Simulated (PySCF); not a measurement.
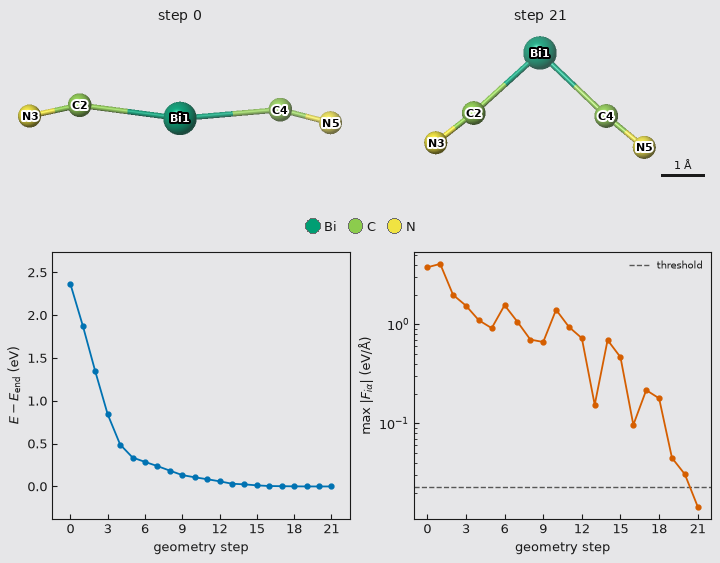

First and last geometry of a relaxation of C$_{2}$BiN$_{2}$ (charge +1), with the history of the run. The picture is a ball-and-stick view, seen at a tilt.

The start is a saddle point found before, displaced along its imaginary mode.

Method: RKS TPSS, Bi def2-SVP with ECP60, C def2-SVP, N def2-SVP; non-relativistic Hamiltonian with scalar-relativistic core potentials; density fitting (PySCF). (symmetry kept (C2v))

Question: Read the history and describe the run.

Answer: It converged. After 21 geometry steps the energy has fallen by 2.363 eV. Largest force component: 3.8 eV/Å at the start, 0.014 eV/Å at the end. The atom that moves furthest after the best rigid fit is Bi1 (1.62 Å). Largest moves by element: Bi 1.62 Å, N 1.27 Å, C 0.83 Å. Among the contacts that change: Bi1–C2 2.403 → 2.195 Å, C2–N3 1.229 → 1.179 Å. Bond angles that change, for instance: C2–Bi1–C4 167.0° → 91.9°, Bi1–C2–N3 159.6° → 175.9°.

Timing: the PySCF run behind this (5 atoms in its input) took 46 s of wall time on 2 threads of AMD EPYC 9R45 (Zen 5). The host was shared with other jobs.
